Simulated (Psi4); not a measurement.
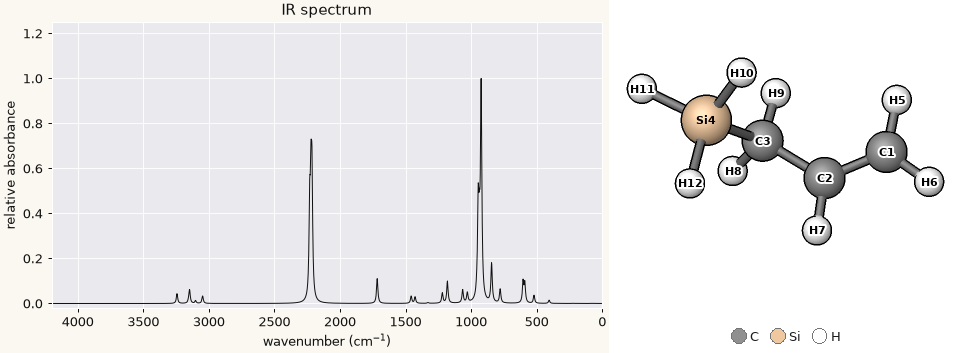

Infrared spectrum of C₃H₈Si, SMILES C=CC[SiH3]. Unscaled harmonic wavenumbers and double-harmonic intensities, PBE0/def2-TZVP (dispersion D4) in Psi4, at a geometry relaxed at this level, isolated molecule. Modes within 2 cm⁻¹ of each other count as one line, with their intensities summed. Lorentzian lines of 12 cm⁻¹ full width. Close modes add up in the curve.

### Which is the highest mode?

3242.8 cm⁻¹ (10.3 km/mol).

### Which lines are the most intense?

923.3 cm⁻¹ (225.3 km/mol), 2213.6 cm⁻¹ (115.4 km/mol) and 2221.0 cm⁻¹ (99.8 km/mol).

### List the modes.

| cm⁻¹ | km/mol |
| --- | --- |
| 84.5 | 0.1 |
| 144.3 | 0.1 |
| 220.4 | 0.3 |
| 404.9 | 3.4 |
| 520.1 | 8.4 |
| 590.4 | 20.3 |
| 603.6 | 21.9 |
| 778.2 | 14.8 |
| 843.7 | 41.1 |
| 923.3 | 225.3 |
| 936.5 | 53.2 |
| 945.6 (×2) | 93.4 |
| 956.2 | 4.3 |
| 1028.6 | 10.5 |
| 1064.2 | 13.6 |
| 1180.6 | 23.1 |
| 1219.2 | 10.7 |
| 1328.5 | 0.8 |
| 1427.1 | 6.8 |
| 1457.0 | 7.6 |
| 1716.0 | 26.5 |
| 2213.6 | 115.4 |
| 2221.0 | 99.8 |
| 2230.8 | 91.3 |
| 3047.5 | 7.9 |
| 3101.6 | 2.8 |
| 3147.0 | 13.7 |
| 3154.1 | 2.2 |
| 3242.8 | 10.3 |

Known limits of this run: one conformer of a flexible molecule.
